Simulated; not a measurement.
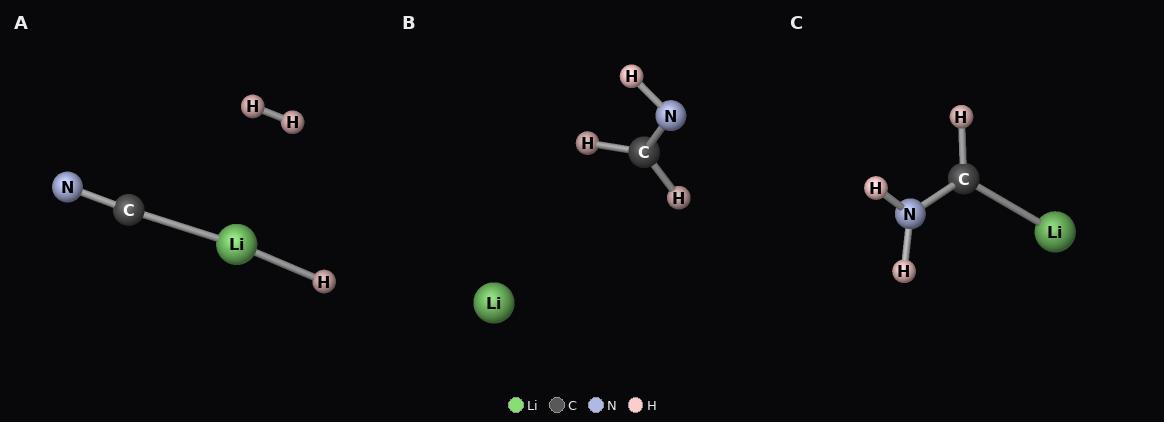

3 stationary structures of one formula. State: charge −1, singlet. Geometries: PBE-D4/def2-SVPD. Electronic energies: PBE-D4/def2-SVPD, without zero-point energy. No frequency run is at hand to confirm each as a minimum.

Rank them by energy, lowest first.

Answer. A is lowest (Cs); B lies 19.9 kcal/mol above it (C1), C lies 47.3 kcal/mol above it (C1).

Time and hardware: 3 timed runs behind this (inputs of 6 atoms) needed 17 to 32 s of wall time each, on 2 threads of Arm Neoverse V2. The hosts were shared, so the times are rough. The program was a development build.
